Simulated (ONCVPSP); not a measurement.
```json
{"Element": "hafnium", "Generator": "ONCVPSP 4.0.1", "Type": "optimised norm-conserving Vanderbilt (ONCV)", "Functional": "LDA (Perdew-Zunger)", "Relativity": "scalar-relativistic", "Frozen core": "[Kr] 4d10", "Valence charge": "26", "Reference configuration": "4f13 5s2 5p6 5d3 6s2", "Partial waves": "5s+6s: rc 1.80 bohr, ncon 3, nbas 6, qcut 5.7 1/bohr, 2 projectors; 5p: rc 2.00 bohr, ncon 3, nbas 7, qcut 7.7 1/bohr, 2 projectors, debl 0.8 Ha; 5d: rc 3.00 bohr, ncon 4, nbas 9, qcut 5.9 1/bohr, 2 projectors, debl 1.2 Ha; 4f: rc 0.70 bohr, ncon 4, nbas 8, qcut 20.9 1/bohr, 3 projectors, debl 1.2 Ha", "Local potential": "polynomial inside 0.65 bohr (lpopt 5, dvloc0 0 Ha)", "Core correction": "none"}
```

In the p channel the program set the typed energies aside and used -1.425, 0.250 Ha.

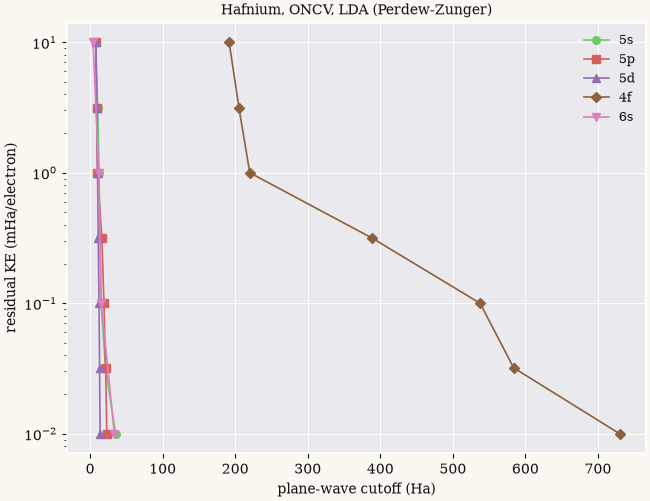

Residual kinetic energy of the pseudo-waves (the first of each channel, and further valence shells) beyond the plane-wave cutoff, as the generator prints it.

**At which cutoff does each wave reach 1 mHa per electron?**

4f: 220 Ha; 5s: 12 Ha; 6s: 12 Ha; 5d: 10 Ha; 5p: 10 Ha.

**Which cutoffs does the potential need for its occupied states?**

220 Ha for 1 mHa and 538 Ha for 0.1 mHa per electron. The first is set by 4f.

**Which wave is the hardest at 1 mHa per electron, and which settings govern it?**

4f, with rc = 0.70 bohr and qcut = 20.9 1/bohr. The optimisation minimises, but can't always remove, the kinetic energy above qcut²/2 = 218.4 Ha, and a larger rc would as a rule soften the wave at some cost in transferability.

The potential isn't sound: its ghost test gives GHOST(-) flagged for s at -578.1 eV, p at -202.6 eV, d at -14.8 eV; GHOST(+) flagged for f at 87.9 eV (flags above 300 eV left out).

The ONCVPSP run behind this took 5.5 s of wall time on one thread (processor not recorded).
